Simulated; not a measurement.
## Electronic structure of C₃H₉NOW in real space

The calculation's input:

```
basis:
  gaussian: {orbitals: def2-SVPD}
crystal:
  periodic: [false, false, false]
  atoms:
    - symbol: C
      position_ang: [-0.934771, -1.813332, 1.610684]
    - symbol: C
      position_ang: [1.722391, -0.217482, -1.424475]
    - symbol: C
      position_ang: [-0.992670, 1.925633, -0.588212]
    - symbol: N
      position_ang: [-0.505499, -0.885765, 0.626826]
    - symbol: O
      position_ang: [1.327560, 1.141190, 1.383222]
    - symbol: W
      position_ang: [0.419528, 0.496658, 0.087076]
    - symbol: H
      position_ang: [-0.472904, -1.615758, 2.594768]
    - symbol: H
      position_ang: [-0.676422, -2.843491, 1.310960]
    - symbol: H
      position_ang: [-2.030877, -1.770773, 1.731304]
    - symbol: H
      position_ang: [2.356257, 0.609821, -1.790889]
    - symbol: H
      position_ang: [1.126514, -0.614066, -2.265640]
    - symbol: H
      position_ang: [2.385948, -1.024659, -1.075791]
    - symbol: H
      position_ang: [-0.467889, 2.839014, -0.921105]
    - symbol: H
      position_ang: [-1.560984, 1.507218, -1.437830]
    - symbol: H
      position_ang: [-1.718280, 2.215090, 0.188403]
hamiltonian: {xc: pbe0}
output: {forces: true, orbitals: {seedname: orbitals}}
```

Launched as:

```sh
dft run input.yaml --threads 2 --pin off --max-ram 6090MiB --events-out events.jsonl --progress --plain --runs-dir runs
```

Geometry: PBE0-D4/def2-SVP; core potentials replace the inner electrons of W.

The calculation used isolated molecule in a Gaussian basis; Kohn-Sham density functional theory, functional PBE0.

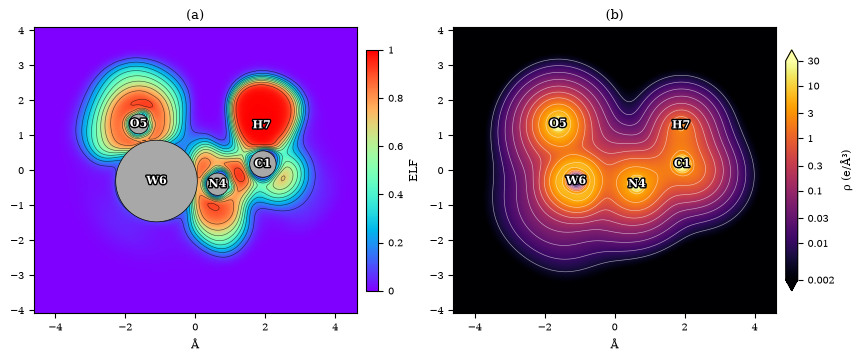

Figure 1. (a) ELF; (b) electron density on the plane of atoms C1, N4 and W6. Grey discs cover the atomic cores in the ELF map.

> Interpret the plot.

- The section cuts through C, N, O, W and H sites.
- C–N (1.42 Å): ρ is about 2 e/Å³ halfway; the ELF peaks at about 0.95 between the atoms; localised, covalent bonding.
- W–O (1.71 Å): ρ at the midpoint is about 1.8 e/Å³; the ELF peaks at about 0.80 in the valence shell of O, 0.5 Å from its nucleus, and drops to about 0.35 between the two atoms.
- W–N (1.75 Å): the density is about 1.6 e/Å³ at the midpoint; the ELF peaks at about 0.75 in the valence shell of N, 0.5 Å from its nucleus, and drops to about 0.35 between the two atoms.
- C–H (1.10 Å): the density is about 1.9 e/Å³ at the midpoint; the ELF climbs to about 1 towards the hydrogen, as it does in any bond to H; a covalent bond by its length.

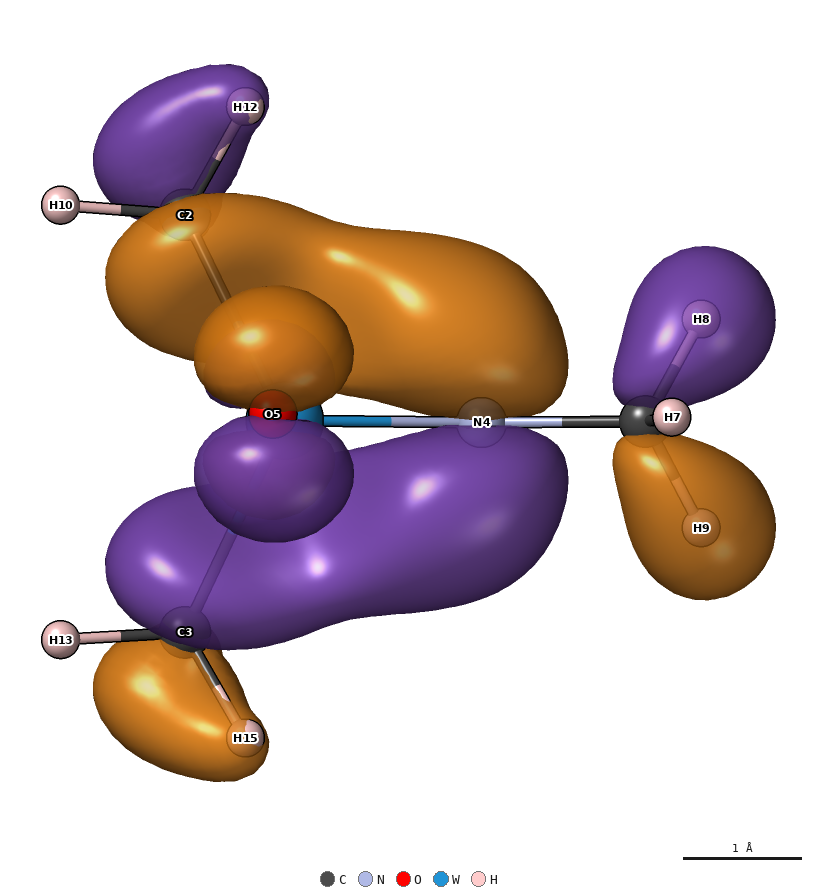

Figure 2. The HOMO−1 at ±0.1 Å⁻³ᐟ² (orange and purple are the two phases), seen across its widest extent.

> Where does this orbital lie, and at what energy?

Its weight (Hirshfeld) is mainly on N4 (about 30 %), W6 (about 20 %), C2 (about 10 %), C3 (about 10 %), O5 (about 10 %) and C1 (about 5 %). Its energy is −7.53 eV.

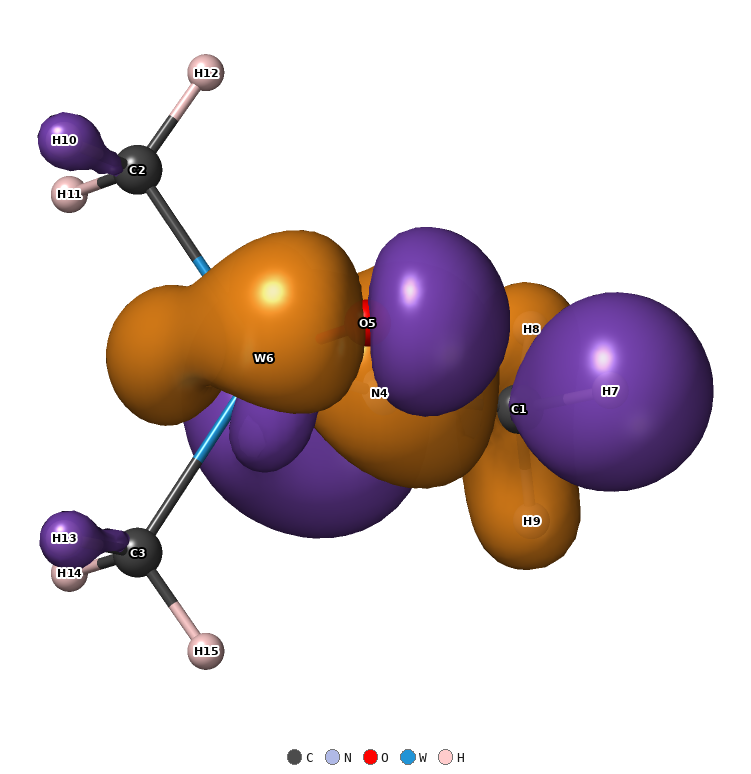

Figure 3. The HOMO at ±0.08 Å⁻³ᐟ² (orange and purple are the two phases), seen at a tilt.

> Where does this orbital lie, and at what energy?

It lies mainly on N4 (about 45 %), O5 (about 15 %), W6 (about 15 %), C1 (about 10 %) and H7 (about 5 %). Its energy is −7.51 eV.

Timing: the run behind this (15 atoms in its input) took 5.7 s on 2 threads of Intel Xeon 6975P-C (Granite Rapids). The host was shared, and the program was a development build.
